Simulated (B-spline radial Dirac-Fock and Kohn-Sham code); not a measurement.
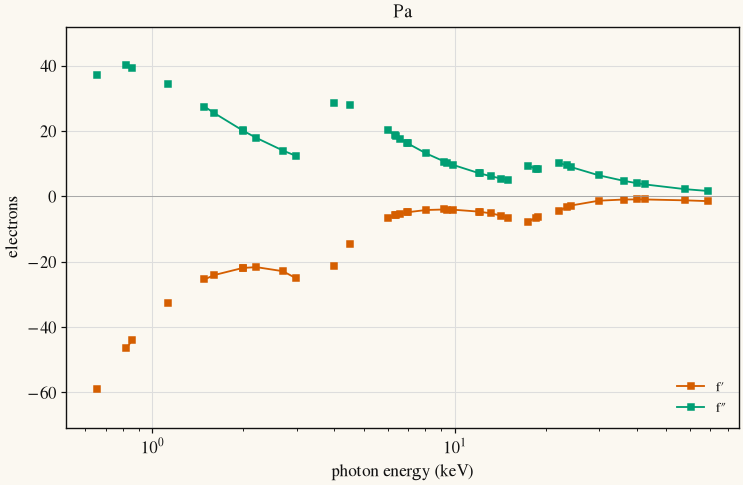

Anomalous X-ray scattering factors f′ and f″ against photon energy at the marked points (none within 2.5 % of an edge; lines break at edges). The figure is for the protactinium atom. Computed with a B-spline radial atomic code: a dispersion relation over the photoeffect in a Dirac–Hartree–Slater potential, tabulated edges, no fine structure.

> At which of the marked points is f′ most negative?

At 654.9 eV, f′ = −58.9.

> What are f′ and f″ at Mo Kα?

f′ = −7.83 and f″ = 9.34 electrons at 17.48 keV.
